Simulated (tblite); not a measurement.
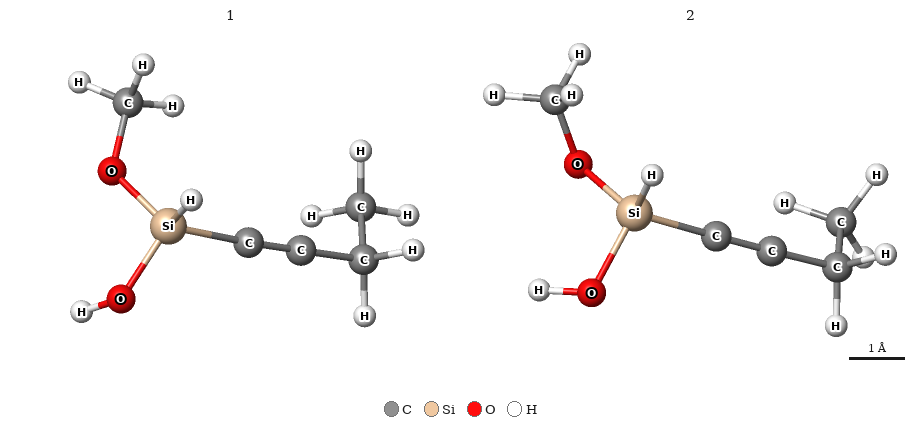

Two geometries of C₅H₁₀O₂Si, drawn at one scale. One is the start of a relaxation, the other its converged end. Style: ball-and-stick. Shown at a tilt.

Method: GFN2-xTB geometry optimisation, gas phase in tblite. 

Q: Which one is relaxed?

A: Structure 1 is the relaxed one. After 144 geometry steps the energy has fallen by 18.7 kcal/mol. An H atom moves most after the best rigid fit: 1.46 Å. By element the largest moves are H 1.46 Å, C 0.73 Å, O 0.70 Å, Si 0.46 Å. Some distances before and after: O–Si 1.727 → 1.633 Å, O–Si 1.712 → 1.620 Å, H–O 1.001 → 0.954 Å, C–H 1.120 → 1.091 Å. Bond angles that change, for instance: Si–O–C 112.4° → 126.9°, Si–O–H 109.3° → 120.0°, C–Si–O 107.8° → 113.4°. Among other motions, groups turn about O–Si by about 70°, C–O by about 55°, O–Si by about 40°.

Run time: the GFN2-xTB geometry optimisation behind this (18 atoms in its input) needed 3.4 s of wall time on one thread of Intel Xeon at 2.5 GHz, with a peak memory of 0.18 GiB. The host was shared with other jobs, which can slow a run.
